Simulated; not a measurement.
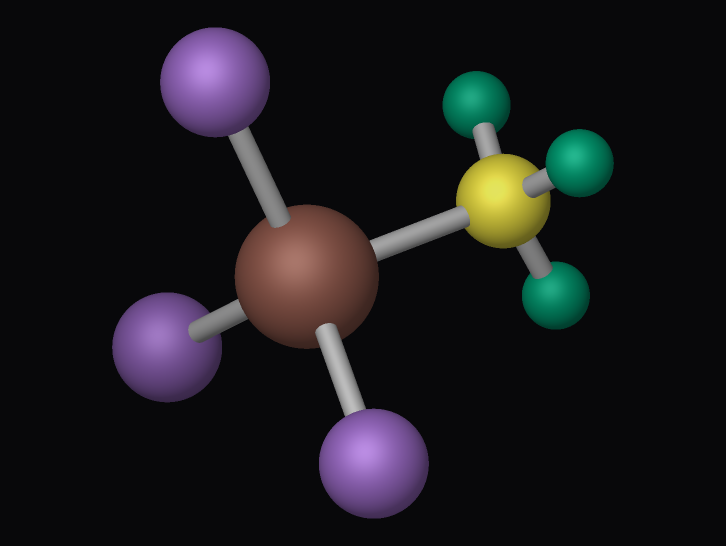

Ball-and-stick drawing of a structure. Every bond is drawn as one stick, whatever its order. Colours: carbon yellow, titanium brown, chlorine purple, hydrogen teal.

Charge 0, singlet. Computed geometry: PBE-D4/def2-SVP optimisation. No frequency run is at hand to confirm it as a minimum.

**Which formula does it have?**

CH₃Cl₃Ti, 8 atoms: 1 carbon, 3 hydrogen, 3 chlorine and 1 titanium.

**Write the SMILES.**

[CH3][Ti]([Cl])([Cl])[Cl]

**What is the point group of this geometry?**

C3v.

**How many atoms are distinct by symmetry?**

4: 1 C, 1 Ti, 3 Cl, 3 H.

Run time: the calculation behind this (8 atoms in its input) took 8.5 s (wall time) on 4 threads of AMD EPYC 7R43. The host was shared, so the time is rough. The program was a development build.
